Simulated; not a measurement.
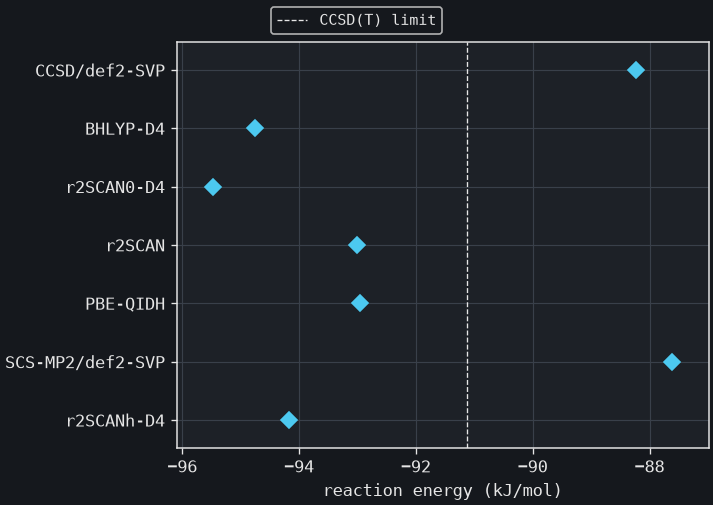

Electronic reaction energy of SnNH₅O ([NH2][SnH2][OH]) + H₂Se ([SeH2]) → SnH₄SeO ([OH][SnH2][SeH]) + NH₃ (N) (SMILES in brackets) at several levels (functionals in def2-TZVPP unless a basis is named), isolated molecules at PBE0-D4 triple-zeta geometries, minima by their frequencies, no zero-point or thermal terms. The line is frozen-core CCSD(T) at the basis limit (MP2 extrapolated from triple and quadruple zeta, plus CCSD(T) less MP2 in a smaller set). PBE-QIDH holds a correlation term that converges slowly with the basis, so part of the distance to the limit is basis error. No dispersion term is added to r2SCAN and PBE-QIDH. The distance of CCSD/def2-SVP and SCS-MP2/def2-SVP to the limit includes basis error. Core potentials past Kr. The limit lies 6.9 kJ/mol from CCSD(T)/def2-TZVPP, so the line itself is uncertain by a part of that.

> What range do the values span, the line included?

From −95.5 kJ/mol (r2SCAN0-D4) to −87.6 kJ/mol (SCS-MP2/def2-SVP).

> Give the values.

```
           level  kJ/mol  less CCSD(T) limit
   CCSD/def2-SVP   −88.2                 2.9
        BHLYP-D4   −94.7                −3.6
      r2SCAN0-D4   −95.5                −4.3
          r2SCAN   −93.0                −1.9
        PBE-QIDH   −93.0                −1.8
SCS-MP2/def2-SVP   −87.6                 3.5
      r2SCANh-D4   −94.2                −3.1
   CCSD(T) limit   −91.1                 0.0
```

Known limits of this run: no scalar relativity up to krypton; outer-core shells are correlated without core-valence functions, which makes the correlated values less sure; spin-orbit coupling is left out, and with Sn it can shift these values.
